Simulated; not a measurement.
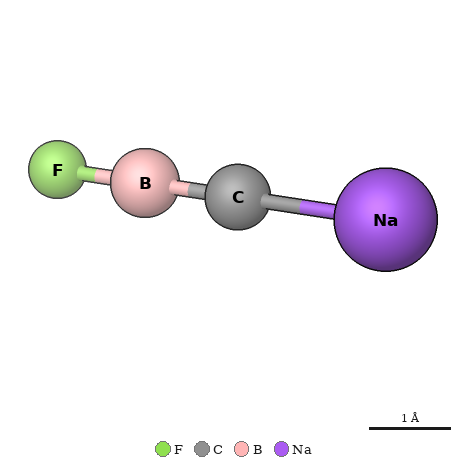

Depth is shown by fading: the farther an atom, the more it takes the colour of the background. Charge 0, doublet. Computed geometry: PBE0-D4/def2-TZVP optimisation. No frequency run is at hand to confirm it as a minimum. Masses are those of the most abundant isotopes; constants are for the rigid equilibrium geometry.

What kind of rotor is it, and what are its rotational constants in MHz?

Answer. A linear rotor (C∞v) with B = 1894 MHz.

Timing: the PBE0-D4/def2-TZVP run behind this (4 atoms in its input) needed 5.6 min of wall time on 2 threads of Arm Neoverse V1. The host was shared, so the time is rough. The program was a development build.
